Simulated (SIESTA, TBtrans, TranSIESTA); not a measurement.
# Green-function transport: ethenedithiolate between two Cu chains, part 3 of 5

Aim: the current through ethenedithiolate between two Cu chains as the bias grows, with the potential solved under bias. The current runs along the third cell vector; the first and last atoms are layers of the leads.

SIESTA 5.4.2, TranSIESTA 5.4.2 and TBtrans 5.4.2; PBE, numerical atomic orbitals (SZP), PseudoDojo norm-conserving files converted to PSML; Green functions with half-infinite leads (the session's first sound run).

So far, transmission at the Fermi level: step 4 (transmission at zero bias) 0.0109. Also open channels of the lead: step 4 1.000.

In doubt: a PseudoDojo file used here is known to give poor structures and forces, which bears on pressures, cells, forces and phonons.

### Step 5. Self-consistent junction under bias, bias -0.3 V

This step: PBE, numerical atomic orbitals (SZP), PseudoDojo norm-conserving files converted to PSML; open system by non-equilibrium Green functions (TranSIESTA 5.4.2).

The lower lead's level is set to -0.15 eV and the upper one's to +0.15 eV. The run starts from the density of the voltage before, since a large jump in bias often fails to converge.

Input file DEV.fdf:

```
SystemLabel DEV
NumberOfAtoms 18
NumberOfSpecies 4
%block ChemicalSpeciesLabel
  1 29 Cu
  2 16 S
  3 1 H
  4 6 C
%endblock ChemicalSpeciesLabel
LatticeConstant 1.0 Ang
%block LatticeVectors
  9.394686 0.000000 0.000000
  0.000000 9.000000 0.000000
  0.000000 0.000000 33.055357
%endblock LatticeVectors
AtomicCoordinatesFormat Ang
%block AtomicCoordinatesAndAtomicSpecies
  4.697343 4.500000 1.150000 1
  4.697343 4.500000 3.450000 1
  4.697343 4.500000 5.750000 1
  4.697343 4.500000 8.050000 1
  4.697343 4.500000 10.350000 1
  4.697343 4.500000 12.650000 1
  3.579058 4.500004 14.671272 2
  6.144686 4.500004 15.992797 3
  4.056145 4.500004 16.335130 4
  5.338542 4.500003 16.720227 4
  3.250001 4.500004 17.062561 3
  5.815628 4.500004 18.384086 2
  4.697343 4.500000 20.405357 1
  4.697343 4.500000 22.705357 1
  4.697343 4.500000 25.005357 1
  4.697343 4.500000 27.305357 1
  4.697343 4.500000 29.605357 1
  4.697343 4.500000 31.905357 1
%endblock AtomicCoordinatesAndAtomicSpecies
XC.Functional GGA
XC.Authors PBE
PAO.BasisSize SZP
PAO.EnergyShift 0.01 Ry
PAO.SplitNorm 0.15
Mesh.Cutoff 300 Ry
ElectronicTemperature 300 K
Spin non-polarized
MaxSCFIterations 120
SCF.MustConverge true
SCF.DM.Tolerance 0.002
SCF.H.Tolerance 0.03 eV
TS.SCF.DM.Tolerance 0.0001
TS.SCF.H.Tolerance 3.675e-04 Ry
SCF.Mixer.Method Pulay
SCF.Mixer.Weight 0.1
SCF.Mixer.History 4
WriteMullikenPop 1
%block kgrid.MonkhorstPack
  1 0 0 0.0
  0 1 0 0.0
  0 0 5 0.0
%endblock kgrid.MonkhorstPack
%block TS.Elecs
  Left
  Right
%endblock TS.Elecs
%block TS.Elec.Left
  HS ELEC.TSHS
  DM-init bulk
  chemical-potential Left
  semi-inf-direction -A3
  electrode-position 1
  bulk true
  Eta 0.0001 eV
  Out-of-core true
  tbt.Out-of-core false
%endblock TS.Elec.Left
%block TS.Elec.Right
  HS ELEC.TSHS
  DM-init bulk
  chemical-potential Right
  semi-inf-direction +A3
  electrode-position end -1
  bulk true
  Eta 0.0001 eV
  Out-of-core true
  tbt.Out-of-core false
%endblock TS.Elec.Right
%block TS.ChemPots
  Left
  Right
%endblock TS.ChemPots
%block TS.ChemPot.Left
  mu V/2
  contour.eq
    begin
      C-Left
      T-Left
    end
%endblock TS.ChemPot.Left
%block TS.Contour.C-Left
  part circle
  from -130.0 eV + V/2 to -10 kT + V/2
  points 40
  method g-legendre
%endblock TS.Contour.C-Left
%block TS.Contour.T-Left
  part tail
  from prev to inf
  points 10
  method g-fermi
%endblock TS.Contour.T-Left
%block TS.ChemPot.Right
  mu -V/2
  contour.eq
    begin
      C-Right
      T-Right
    end
%endblock TS.ChemPot.Right
%block TS.Contour.C-Right
  part circle
  from -130.0 eV - V/2 to -10 kT - V/2
  points 40
  method g-legendre
%endblock TS.Contour.C-Right
%block TS.Contour.T-Right
  part tail
  from prev to inf
  points 10
  method g-fermi
%endblock TS.Contour.T-Right
TS.Elecs.Neglect.Principal true
TS.Contours.Eq.Pole 2.5 eV
%block TS.Contours.nEq
  neq
%endblock TS.Contours.nEq
%block TS.Contour.nEq.neq
  part line
  from -|V|/2 - 5 kT to |V|/2 + 5 kT
  delta 0.02 eV
  method mid-rule
%endblock TS.Contour.nEq.neq
SaveElectrostaticPotential true
DM.UseSaveDM true
SolutionMethod transiesta
TS.Voltage -0.3 eV
TS.SCF.dQ.Converge false
TS.Contours.nEq.Eta 0.005 eV
```

Started as:

```bash
$ OMP_NUM_THREADS=1 mpirun -n 2 siesta DEV.fdf > main.scf-0.3.out
```

Log:

```text
[set-up: chosen lines alone; mixer, timer, moment and ruler lines and repeats of a warning are left out throughout]
                           *  WELCOME TO SIESTA  *
reinit: Reading from file DEV.fdf
reinit: System Label: DEV
Semicore shell(s) with  8 electrons included in the valence for Cu
# WARNING: This information might be incomplete!
siesta: System type = chain
initatomlists: Number of atoms, orbitals, and projectors:     18   200   278
redata: Spin configuration                          = none
redata: Mesh Cutoff                                 =   300.0000 Ry
redata: Max. number of SCF Iter                     =      120
Total number of electrons:   250.000000
siesta: k-grid: Number of k-points = 3
ts: Voltage                                         =   -0.3000 Volts
ts: Electronic temperature                          =  300.000000 K
ts: Solution method                                 =    BTD
ts:           >> Electrodes <<
ts: >> Left
ts:   Semi-infinite direction for electrode         = negative wrt. E3
ts:   Chemical shift                                =   -0.150000 eV
ts:   Electronic temperature                        =  300.000000 K
ts:   Bulk H, S in electrode region                 =    T
ts: >> Right
ts:   Semi-infinite direction for electrode         = positive wrt. E3
ts:   Chemical shift                                =    0.150000 eV
ts:   Electronic temperature                        =  300.000000 K
ts:   Bulk H, S in electrode region                 =    T
ts:            >> Residual contour <<
ts:    Number of poles                              =   16
ts:    Number of poles                              =   16
ts:          >> Equilibrium contour <<
ts:         >> non-Equilibrium contour <<
 Left principal cell is perfect!
 Right principal cell is perfect!
Attempting to read DM, EDM from TSDE file... Succeeded...
                     *  WELCOME TO TRANSIESTA  *
InitMesh: MESH = 100 x 96 x 360 = 3456000
InitMesh: Mesh cutoff (required, used) =   300.000   313.139 Ry
[...]
transiesta: Charge distribution, target =    250.00000
Total charge                  [Q]  :    250.00903
Device                        [D]  :     97.51668
Left                          [E1] :    75.64440
Left                 / device [C1] :     0.42397
Right                         [E2] :    75.64440
Right                / device [C2] :     0.42398
Other                         [O]  :      0.35560
Excess charge                [dQ]  :  9.02918E-03
ts-q:         D        E1        C1        E2        C2         dQ
ts-q:    98.564    75.644     0.401    75.644     0.440  0.105E+01
[...]
iscf     Eharris(eV)        E_KS(eV)     FreeEng(eV)     dDmax    Ef(eV) dHmax(eV)
ts-scf:    1   -74595.701657   -74602.263558   -74602.263558  0.313257 -3.045606 10.150755
ts-q:    83.388    75.644     0.404    75.644     0.273 -0.143E+02
ts-scf:    2   -71500.264127   -73721.948494   -73721.948494  1.960259 -3.045606232.932678
ts-q:    96.725    75.644     0.416    75.644     0.487 -0.728E+00
ts-scf:    3   -74641.549611   -74594.991509   -74594.991509  1.960374 -3.045606 11.453576
ts-q:    97.899    75.644     0.442    75.644     0.445  0.430E+00
ts-scf:    4   -74605.682710   -74603.345043   -74603.345043  0.375019 -3.045606  5.165398
ts-q:    97.818    75.644     0.422    75.644     0.441  0.326E+00
ts-scf:    5   -74602.396964   -74602.929326   -74602.929326  0.044593 -3.045606  5.432009
ts-q:    97.589    75.644     0.420    75.644     0.431  0.840E-01
ts-scf:    6   -74601.373004   -74602.168685   -74602.168685  0.041853 -3.045606  3.982734
ts-q:    97.904    75.644     0.429    75.644     0.400  0.378E+00
ts-scf:    7   -74601.220732   -74602.566489   -74602.566489  0.171698 -3.045606  4.185912
ts-q:    97.570    75.644     0.425    75.644     0.415  0.547E-01
ts-scf:    8   -74601.544025   -74602.265677   -74602.265677  0.121549 -3.045606  0.579013
ts-q:    97.514    75.644     0.423    75.644     0.418 -0.143E-04
ts-scf:    9   -74601.980606   -74602.121298   -74602.121298  0.009515 -3.045606  0.185272
ts-q:    97.519    75.644     0.424    75.644     0.421  0.891E-02
ts-scf:   10   -74602.269078   -74602.197369   -74602.197369  0.008441 -3.045606  0.193226
ts-q:    97.537    75.644     0.423    75.644     0.423  0.276E-01
ts-scf:   11   -74602.329034   -74602.267355   -74602.267355  0.005711 -3.045606  0.275429
ts-q:    97.529    75.644     0.423    75.644     0.424  0.197E-01
[... further lines left out ...]
ts-q:    97.524    75.644     0.422    75.644     0.425  0.159E-01
ts-scf:   26   -74602.264458   -74602.264789   -74602.264789  0.000246 -3.045606  0.030920
ts-q:    97.523    75.644     0.422    75.644     0.425  0.148E-01
ts-scf:   27   -74602.254314   -74602.259391   -74602.259391  0.004750 -3.045606  0.014003
ts-q:    97.522    75.644     0.422    75.644     0.425  0.140E-01
ts-scf:   28   -74602.253214   -74602.256193   -74602.256193  0.007891 -3.045606  0.003088
ts-q:    97.523    75.644     0.422    75.644     0.425  0.149E-01
ts-scf:   29   -74602.264581   -74602.260516   -74602.260516  0.003184 -3.045606  0.007842
ts-q:    97.523    75.644     0.422    75.644     0.425  0.142E-01
ts-scf:   30   -74602.255737   -74602.258049   -74602.258049  0.004720 -3.045606  0.003490
ts-q:    97.523    75.644     0.422    75.644     0.425  0.142E-01
ts-scf:   31   -74602.257244   -74602.257631   -74602.257631  0.002053 -3.045606  0.002076
ts-q:    97.523    75.644     0.422    75.644     0.425  0.143E-01
ts-scf:   32   -74602.258467   -74602.258065   -74602.258065  0.001091 -3.045606  0.000504
ts-q:    97.523    75.644     0.422    75.644     0.425  0.143E-01
ts-scf:   33   -74602.257981   -74602.258025   -74602.258025  0.000148 -3.045606  0.000414
ts-q:    97.523    75.644     0.422    75.644     0.425  0.143E-01
ts-scf:   34   -74602.258012   -74602.258019   -74602.258019  0.000105 -3.045606  0.000236
ts-q:    97.523    75.644     0.422    75.644     0.425  0.144E-01
ts-scf:   35   -74602.258187   -74602.258108   -74602.258108  0.000256 -3.045606  0.000253
ts-q:    97.523    75.644     0.422    75.644     0.425  0.143E-01
ts-scf:   36   -74602.257903   -74602.258001   -74602.258001  0.000128 -3.045606  0.000206
ts-q:    97.523    75.644     0.422    75.644     0.425  0.143E-01
ts-scf:   37   -74602.257995   -74602.257998   -74602.257998  0.000059 -3.045606  0.000166
SCF Convergence by DM+H criterion
max |DM_out - DM_in|         :     0.0000585377
max |H_out - H_in|      (eV) :     0.0001655101
     Q(TS) - Q(dev)          :     0.0143256997
SCF cycle converged after 37 iterations
[...]
siesta: E_KS(eV) =           -62810.5755
[...]
Max    3.307000    constrained
[...]
Max    3.307000    constrained
[...]
transiesta: Charge distribution, target =    250.00000
Total charge                  [Q]  :    250.01433
Device                        [D]  :     97.52283
Left                          [E1] :    75.64440
Left                 / device [C1] :     0.42243
Right                         [E2] :    75.64440
Right                / device [C2] :     0.42467
Other                         [O]  :      0.35560
Excess charge                [dQ]  :  1.43257E-02
[...]
siesta: Final energy (eV):
siesta:  Band Struct. =   -8571.715251
siesta:       Kinetic =   29090.262282
siesta:       Hartree =   54688.991345
siesta:         Edftu =       0.000000
siesta:       Eso     =       0.000000
siesta:    Ext. field =       0.000000
siesta:         Exch. =   -7541.242532
siesta:         Corr. =    -397.314761
siesta:     Bulk bias =       0.000000
siesta:   Exch.-corr. =   -7938.557293
siesta:  Ion-electron = -138833.148642
siesta:       Ion-ion =     181.876765
siesta:       Ekinion =       0.000000
siesta: D3 dispersion =       0.000000
siesta:         Total =  -62810.575544
ts:         E-dN  =       4.332949
ts:     Band Stru =   -3003.964469
ts:       Kinetic =    9991.832390
ts:      Ion-elec = -131526.401204
ts:         Total =  -74602.257998
siesta:         Fermi =      -3.045606
siesta: Atomic forces (eV/Ang):
siesta:      1   -0.000008    0.000000    0.134612
siesta:      2   -0.000083    0.000000    0.017808
siesta:      3   -0.009543    0.000000    0.189550
siesta:      4    0.074848   -0.000000   -0.849603
siesta:      5   -0.184441    0.000001    0.109470
siesta:      6   -0.220496    0.000002    0.822740
siesta:      7   -0.858150    0.000000   -2.637490
siesta:      8    1.937521    0.000000   -1.939069
siesta:      9   -1.250615   -0.000002   -3.307000
siesta:     10    1.326782   -0.000002    3.304831
siesta:     11   -1.950920    0.000000    1.931472
siesta:     12    0.752595   -0.000001    2.619645
siesta:     13    0.291329    0.000002   -0.718425
siesta:     14    0.151983    0.000000   -0.004886
siesta:     15   -0.069807   -0.000000    0.583665
siesta:     16    0.008892    0.000000   -0.258835
siesta:     17    0.000064    0.000000   -0.021880
siesta:     18    0.000005    0.000000    0.130616
siesta: ----------------------------------------
siesta:    Tot   -0.000045   -0.000000    0.107221
[...]
WARNING: BASIS_ENTHALPY and BASIS_HARRIS_ENTHALPY files are deprecated. They will be removed in future releases.
[...]
Mulliken Atomic Populations:
Atom #   charge [q] valence [e]  Species
     1     0.000000   19.000000  Cu
     2     0.000000   19.000000  Cu
     3    -0.000906   19.000906  Cu
     4    -0.032507   19.032507  Cu
     5     0.001451   18.998549  Cu
     6     0.219362   18.780638  Cu
     7    -0.032904    6.032904  S
     8     0.174696    0.825304  H
     9    -0.328308    4.328308  C
    10    -0.330093    4.330093  C
    11     0.177141    0.822859  H
    12    -0.030086    6.030086  S
    13     0.214365   18.785635  Cu
    14    -0.012004   19.012004  Cu
    15    -0.033189   19.033189  Cu
    16    -0.001343   19.001343  Cu
    17    -0.000000   19.000000  Cu
    18     0.000000   19.000000  Cu
--------------------
 Total    -0.014326
[...]
dhscf: Vacuum level (max, mean) =    1.702929    0.362884 eV
[...]
Job completed
Job completed
```

Wall time 53 s (2 MPI ranks of Arm Neoverse V2, shared host); peak memory 0.83 GiB.

Numbers from this step:

| Item | Value |
| --- | --- |
| excess charge of the open region | 0.0143 e |

Electrostatic, mean over the points within 1.5 Å of the atoms' projections. Table of potential energy less that at 0 V, bias -0.3 V by z:

| z (Å) | potential energy less that at 0 V, bias -0.3 V (eV) |
| --- | --- |
| 0 | -0.150 |
| 2 | -0.145 |
| 4 | -0.140 |
| 6 | -0.135 |
| 8 | -0.137 |
| 10 | -0.129 |
| 12 | -0.1000 |
| 14 | 0.0729 |
| 16 | 0.131 |
| 18 | 0.154 |
| 20 | 0.153 |
| 22 | 0.147 |
| 24 | 0.148 |
| 26 | 0.145 |
| 28 | 0.144 |
| 30 | 0.146 |
| 32 | 0.149 |

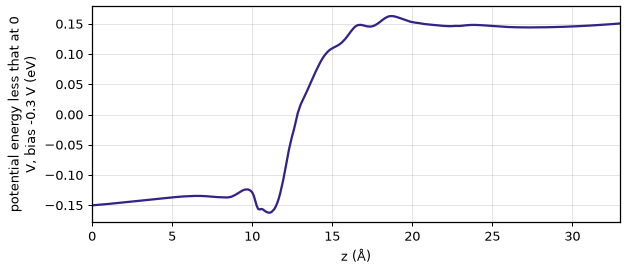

Potential energy less that at 0 V, bias -0.3 V, plotted against z.

The open region is not held to a fixed charge; it ends 0.014 electron over neutrality, which is small. The potential in the middle of the channel lies nearer to the level of the second (high z) lead than halfway; the runs don't show the cause.

### Step 6. Transmission and current under bias, bias -0.3 V

This step: PBE, numerical atomic orbitals (SZP), PseudoDojo norm-conserving files converted to PSML; open system by non-equilibrium Green functions (TBtrans 5.4.2).

The transmission is formed anew from the Hamiltonian under bias, and the current is its integral weighted by the difference of the leads' Fermi functions.

Input file TBT.fdf:

```
TS.Voltage -0.3 eV
%block TBT.k
  1 0 0 0.0
  0 1 0 0.0
  0 0 1 0.0
%endblock TBT.k
%block TBT.Contour.line
  from -2.0125 eV to 2.0125 eV
  delta 0.025 eV
  method mid-rule
%endblock TBT.Contour.line
TBT.T.Bulk true
TBT.DOS.Gf true
TBT.T.Eig 3
TBT.Elecs.Eta 0.0001 eV
TBT.DOS.A true
TBT.Current.Orb true
%include DEV.fdf
```

Started as:

```bash
$ OMP_NUM_THREADS=1 mpirun -n 2 tbtrans TBT.fdf > main.tbt-0.3.out
```

Log:

```text
[set-up: chosen lines alone; mixer, timer, moment and ruler lines and repeats of a warning are left out throughout]
                           *  WELCOME TO TBtrans  *
reinit: Reading from file TBT.fdf
reinit: System Label: DEV
tbt: Number of transport k-points = 1
tbt: Electronic temperature (reference)             =  300.0000 K
tbt: Voltage                                        =   -0.3000 Volts
tbt:           >> Electrodes <<
tbt: >> Left
tbt:   Chemical shift                               =   -0.150000 eV
tbt:   Electronic temperature                       =  300.000000 K
tbt:   Electrode self-energy imaginary Eta          =  0.1000E-03 eV
tbt: >> Right
tbt:   Chemical shift                               =    0.150000 eV
tbt:   Electronic temperature                       =  300.000000 K
tbt:   Electrode self-energy imaginary Eta          =  0.1000E-03 eV
ts:              >> TBtrans contour <<
 Left principal cell is perfect!
 Right principal cell is perfect!
Region (10): [A]-device
  [ 5 -- 14 ]
  [ 1 -- 4 ]
  [ 5 -- 6 ]
  [ 15 -- 18 ]
  [ 13 -- 14 ]
Region (4): [TRI] device region
tbt: [memory] sum of electrode and sparse: 604.219 kB
tbt: Estimated file size of DEV.TBT.nc: 3.821 MB
[...]
Currents (ensure entire Fermi function window):
Left -> Right, V [V] / I [A]: -.300000     V / -.271344E-06 A
Left -> Right, V [V] / P [W]: -.300000     V / -.144049E-07 W
```

Elapsed: 2 s, on 2 MPI ranks; peak memory 0.22 GiB.

Numbers from this step:

| Quantity | Value |
| --- | --- |
| transmission at the Fermi level | 0.01350 |
| current | -5.43e-7 A, both spins |

One spin; bias -0.3 V. The transmission by energy, zero at the mean Fermi level:

| energy (eV) | transmission |
| --- | --- |
| -2.000 | 0.419 |
| -1.800 | 0.298 |
| -1.600 | 0.240 |
| -1.400 | 1.11 |
| -1.200 | 0.935 |
| -1.000 | 0.945 |
| -0.850 | 1.28 |
| -0.800 | 0.462 |
| -0.750 | 0.540 |
| -0.600 | 0.351 |
| -0.400 | 0.367 |
| -0.275 | 0.347 |
| -0.200 | 0.292 |
| 0.000 | 0.0135 |
| 0.200 | 0.00504 |
| 0.400 | 0.00241 |
| 0.600 | 0.00142 |
| 0.800 | 9.0e-4 |
| 1.000 | 5.8e-4 |
| 1.200 | 3.7e-4 |
| 1.400 | 2.2e-4 |
| 1.600 | 1.2e-4 |
| 1.800 | 5.5e-5 |
| 2.000 | 1.6e-5 |

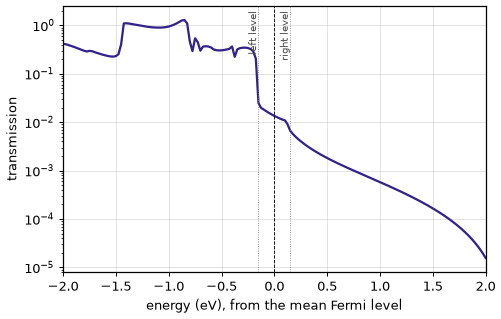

Transmission, plotted against energy.

The current is -0.543 μA for both spins, so I/V is 0.0233 G0. TBtrans prints one spin, half of that.

### Step 7. The open system under bias, bias -0.6 V

This step: PBE, numerical atomic orbitals (SZP), PseudoDojo norm-conserving files converted to PSML; open system by non-equilibrium Green functions (TranSIESTA 5.4.2).

The bias moves on to -0.6 V from the last converged density.

DEV.fdf, as its differences from that of step 5:

```diff
@@ -143,3 +143,3 @@
 SolutionMethod transiesta
-TS.Voltage -0.3 eV
+TS.Voltage -0.6 eV
 TS.SCF.dQ.Converge false
```

Started as:

```bash
$ OMP_NUM_THREADS=1 mpirun -n 2 siesta DEV.fdf > main.scf-0.6.out
```

Log:

```text
[...]
initatomlists: Number of atoms, orbitals, and projectors:     18   200   278
siesta: k-grid: Number of k-points = 3
ts: Voltage                                         =   -0.6000 Volts
Attempting to read DM, EDM from TSDE file... Succeeded...
InitMesh: MESH = 100 x 96 x 360 = 3456000
[...]
iscf     Eharris(eV)        E_KS(eV)     FreeEng(eV)     dDmax    Ef(eV) dHmax(eV)
[...]
ts-scf:   33   -74602.172373   -74602.172063   -74602.172063  0.000888 -3.045606  0.000790
ts-q:    97.529    75.644     0.422    75.644     0.425  0.213E-01
[...]
ts-q:    97.529    75.644     0.422    75.644     0.425  0.214E-01
ts-scf:   36   -74602.171753   -74602.171807   -74602.171807  0.000034 -3.045606  0.000373
[...]
SCF Convergence by DM+H criterion
max |DM_out - DM_in|         :     0.0000339651
max |H_out - H_in|      (eV) :     0.0003728180
     Q(TS) - Q(dev)          :     0.0213502640
SCF cycle converged after 36 iterations
Total charge                  [Q]  :    250.02135
Excess charge                [dQ]  :  2.13503E-02
siesta:         Total =  -62810.489352
siesta:         Fermi =      -3.045606
dhscf: Vacuum level (max, mean) =    1.825426    0.394798 eV
Job completed
```

Run time: 45 s. Hardware: 2 MPI ranks; peak memory 0.79 GiB.

Electrostatic, mean over the points within 1.5 Å of the atoms' projections. Potential energy less that at 0 V, bias -0.6 V against z:

| z (Å) | potential energy less that at 0 V, bias -0.6 V (eV) |
| --- | --- |
| 0.0 | -0.300 |
| 2.5 | -0.285 |
| 5.0 | -0.268 |
| 7.5 | -0.261 |
| 10.0 | -0.258 |
| 12.5 | -0.0763 |
| 15.0 | 0.209 |
| 17.5 | 0.299 |
| 20.0 | 0.310 |
| 22.5 | 0.291 |
| 25.0 | 0.292 |
| 27.5 | 0.286 |
| 30.0 | 0.290 |
| 32.5 | 0.299 |

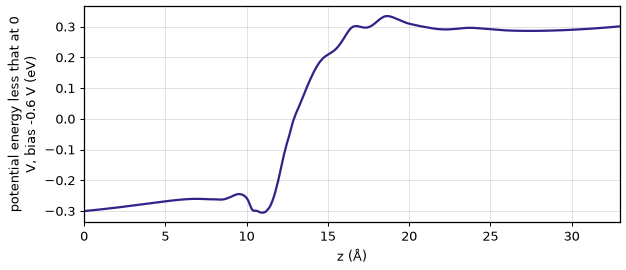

Potential energy less that at 0 V, bias -0.6 V, plotted against z.

The open region is not held to a fixed charge; it ends 0.021 electron over neutrality, which is small. The potential in the middle of the channel lies nearer to the level of the second (high z) lead than halfway; the runs don't show the cause.

[end of part 3 of 5]

[Logs are printed without paths, hosts, clocks, repeated set-up lines and the standing remarks that a program may print on its own settings, such as how far it seeks lower states.]

[Hosts, paths, dates, database ids (printed as entryN), source tags and the programs' standing remarks are cut or masked in the printed files.]

[The hand estimate by Mott's formula is printed only where it lies within 25 % of the full integral.]
